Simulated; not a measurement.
# Structure of InCl₃

InCl₃ (space group I4/mcm, No. 140), with a = 6.803 Å and c = 10.091 Å. The picture shows the structure after relaxing cell and atoms with PBEsol.

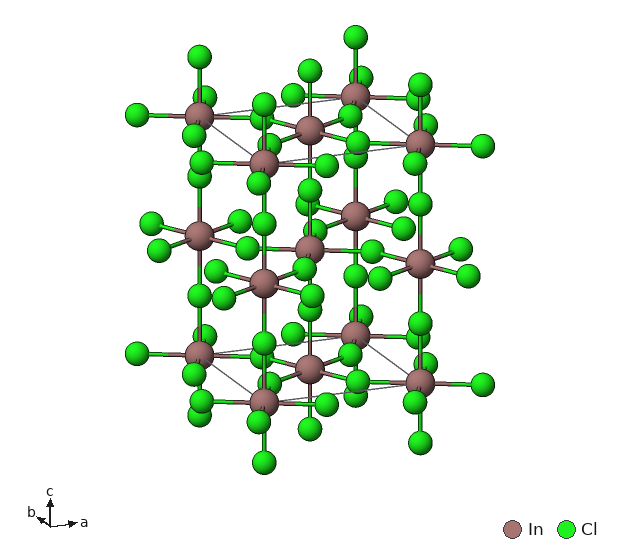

Atoms beyond the cell are drawn where they complete the neighbours of those inside.

Each In has six Cl neighbours, 2.52 Å away, at the corners of a regular octahedron. The InCl₆ octahedra share corners with one another. Each Cl is bound to two In. The bonds link all atoms into one three-dimensional net.

With 4 formula units in a cell of 467.1 Å³ the density is 3.15 g/cm³. This arrangement was built for the calculation; it isn't taken from a measured crystal.

Run time: 11 s on 4 threads of Arm Neoverse V2, shared host (cell relaxation, PBEsol, InCl3, 8 atoms, k-mesh 6×6×6, cutoff 420 eV).
